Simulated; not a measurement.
Run report: TiO (charge +1), geometry relaxation

- system: TiO, charge +1, multiplicity 2
- method: UKS PBE-D4/def2-SVP

The geometry comes from this level: GFN2-xTB.

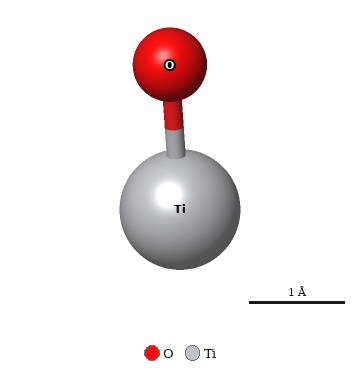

The starting structure (ball-and-stick view, seen at an oblique angle). Sticks mark near contacts. Bond lengths as drawn: O–Ti 1.68 Å.

**The input**
```yaml
crystal:
  periodic: [false, false, false]
  atoms:
    - { symbol: O, position_ang: [0.0, 0.0, 0.0] }
    - { symbol: Ti, position_ang: [0.0, 0.0, 1.67788] }
magnetization:
  spin_polarized: true
  initial_magnetization: 1
total_charge: 1
basis:
  gaussian: { orbitals: def2-SVP }
hamiltonian:
  xc: pbe
  dispersion: d4
relax:
  f_tol: 0.03
  max_steps: 200
```

Launched with:
```bash
dft run input.yaml --threads 2 --pin off --max-ram 5120MiB --backend cpu --events-out ev --progress --plain --runs-dir out
```

**Log**
```
The last accepted step is kept in [file] (removed where the run ends without a failure and the disk answers)
Engine: dft, aarch64-unknown-linux-gnu
Functional definition: PBE
  parameter kappa = 0.804
  parameter beta = 0.06672455060314922
  exchange = pbe_x(kappa = kappa, mu = beta*pi^2/3)
  correlation = pbe_c(beta = beta)
523 factors; their error is unknown
mean field evaluation 1: about -25101.4958 eV, gradient 9.3e1 eV
mean field evaluation 2: about -24611.4101 eV, gradient 2.1e2 eV
mean field evaluation 4: about -25124.1928 eV, gradient 7.4e1 eV
mean field evaluation 8: about -25133.6278 eV, gradient 5.0e1 eV
mean field evaluation 16: about -25142.0321 eV, gradient 8.5e-6 eV
mean field evaluation 32: about -25139.4903 eV, gradient 1.3e1 eV
mean field evaluation 64: about -25140.4063 eV, gradient 1.5e0 eV
mean field evaluation 96: about -25142.0320 eV, gradient 1.7e-1 eV
mean field -25142.03205486 eV, -923.9526361349 hartree, gradient 8.7e-6 eV, S^2 0.764997; 9 other end points of the search recorded, 0 dependent functions left out
the calculation of the forces begins
reference -25142.03215453 eV, -923.9526397975 hartree; 15, 14 occupied and 30, 31 virtual orbitals, 523 factors
relax step   1: F+E_penalty+E_count = -25142.06364774 eV  Δ(F+E_penalty+E_count) = +0.000e0 eV  max|allowed force component| = 4.523e0 eV/Å  Δτ_max = 0.0000 Å  (285 SCF iters, accepted)
these checks for a lower state are left out or cut short: starts, cluster_reference, orbital_swaps, neighbouring_geometries, increment
523 factors; their error is unknown
mean field -25142.25747935 eV, -923.9609203318 hartree, gradient 1.5e-5 eV, S^2 0.759519; 0 other end points of the search recorded, 0 dependent functions left out
the calculation of the forces begins
reference -25142.25756679 eV, -923.9609235451 hartree; 15, 14 occupied and 30, 31 virtual orbitals, 523 factors
relax step   2: F+E_penalty+E_count = -25142.28955874 eV  Δ(F+E_penalty+E_count) = -2.259e-1 eV  max|allowed force component| = 1.973e0 eV/Å  Δτ_max = 0.0339 Å  (37 SCF iters, accepted)
these checks for a lower state are left out or cut short: starts, cluster_reference, orbital_swaps, neighbouring_geometries, increment
523 factors; their error is unknown
mean field -25142.29649103 eV, -923.9623539848 hartree, gradient 1.3e-5 eV, S^2 0.757705; 0 other end points of the search recorded, 0 dependent functions left out
the calculation of the forces begins
reference -25142.29657166 eV, -923.9623569478 hartree; 15, 14 occupied and 30, 31 virtual orbitals, 523 factors
relax step   3: F+E_penalty+E_count = -25142.32884789 eV  Δ(F+E_penalty+E_count) = -3.929e-2 eV  max|allowed force component| = 2.395e-1 eV/Å  Δτ_max = 0.0173 Å  (35 SCF iters, accepted)
these checks for a lower state are left out or cut short: starts, cluster_reference, orbital_swaps, neighbouring_geometries, increment
523 factors; their error is unknown
mean field -25142.29697218 eV, -923.9623716668 hartree, gradient 1.9e-5 eV, S^2 0.757501; 0 other end points of the search recorded, 0 dependent functions left out
the calculation of the forces begins
reference -25142.29705194 eV, -923.9623745977 hartree; 15, 14 occupied and 30, 31 virtual orbitals, 523 factors
relax step   4: F+E_penalty+E_count = -25142.32936698 eV  Δ(F+E_penalty+E_count) = -5.191e-4 eV  max|allowed force component| = 1.223e-2 eV/Å  Δτ_max = 0.0023 Å  (36 SCF iters, accepted)
523 factors; their error is unknown
mean field evaluation 128: about -25130.5481 eV, gradient 5.9e1 eV
mean field evaluation 160: about -25142.2969 eV, gradient 1.7e-1 eV
```

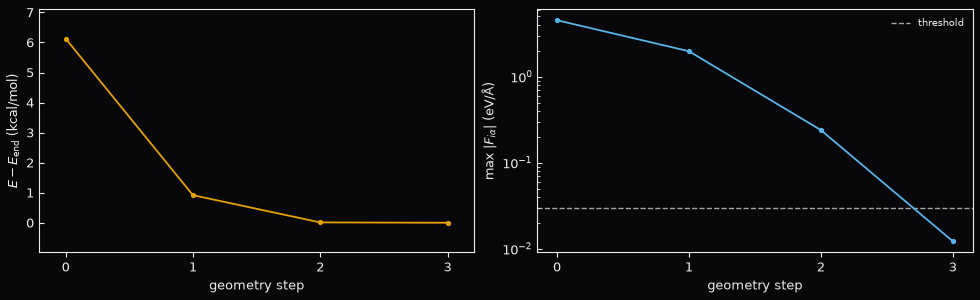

Progress of the relaxation, step by step (the first geometry is step 0 here and step 1 in the log).

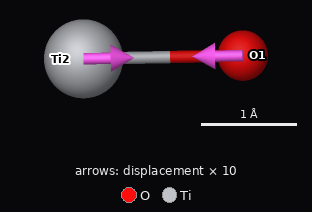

The starting structure with the displacements as pink arrows, magnified 10 times (ball-and-stick view, seen at a tilt). The two geometries are laid on each other by the best rigid fit. The largest moves after the best rigid fit, 0.054 Å, are those of O1 and Ti2. Largest moves by element: O 0.054 Å, Ti 0.054 Å. Among the contacts that change: O1–Ti2 1.678 → 1.571 Å. After 3 geometry steps the energy has fallen by 6.13 kcal/mol. The largest force component goes from 4.5 to 0.012 eV/Å. (Atoms are counted from 1 in the order of the input.)

```
mean field -25142.29697218 eV, -923.9623716668 hartree, gradient 1.9e-5 eV, S^2 0.757501; 6 other end points of the search recorded, 0 dependent functions left out
the calculation of the forces begins
reference -25142.29705194 eV, -923.9623745977 hartree; 15, 14 occupied and 30, 31 virtual orbitals, 523 factors
Total energy: -25142.32944673 eV, -923.9635650845 hartree
Atom 0 at     0.000000     0.000000     0.053512 Å, force    -0.000000    -0.000000    -0.012231 eV/Å
Atom 1 at    -0.000000    -0.000000     1.624368 Å, force     0.000000    -0.000000     0.012231 eV/Å
Dipole moment:    -0.000000     0.000000     1.202374 e Å
```

**Trajectory as extended XYZ (Å, eV, eV/Å), 4 frames, from step=1 to step=4**
```
2
Properties=species:S:1:pos:R:3:forces:R:3 step=1 energy=-25142.06365
O     0.0000    0.0000    0.0000    0.0000   0.0000   4.5226
Ti    0.0000    0.0000    1.6779    0.0000   0.0000  -4.5226
2
Properties=species:S:1:pos:R:3:forces:R:3 step=2 energy=-25142.28956
O     0.0000    0.0000    0.0339    0.0000   0.0000   1.9727
Ti    0.0000    0.0000    1.6440    0.0000   0.0000  -1.9727
2
Properties=species:S:1:pos:R:3:forces:R:3 step=3 energy=-25142.32885
O     0.0000    0.0000    0.0512    0.0000   0.0000   0.2395
Ti    0.0000    0.0000    1.6266    0.0000   0.0000  -0.2395
2
Properties=species:S:1:pos:R:3:forces:R:3 step=4 energy=-25142.32937
O     0.0000    0.0000    0.0535    0.0000   0.0000  -0.0122
Ti    0.0000    0.0000    1.6244    0.0000   0.0000   0.0122
```

**Results in brief**

```tsv
quantity	value
outcome	converged
total energy	−25142.3294 eV
mean-field energy	−25142.2971 eV
⟨S²⟩	0.758
SCF solution under orbital rotations	stable
largest force (length of the vector) at the end	0.012 eV/Å
hardware	2 threads of Arm Neoverse N1, 98 GiB of memory available, shared host
wall time	18 s (CPU time 35 s)
peak memory	0.12 GiB
```
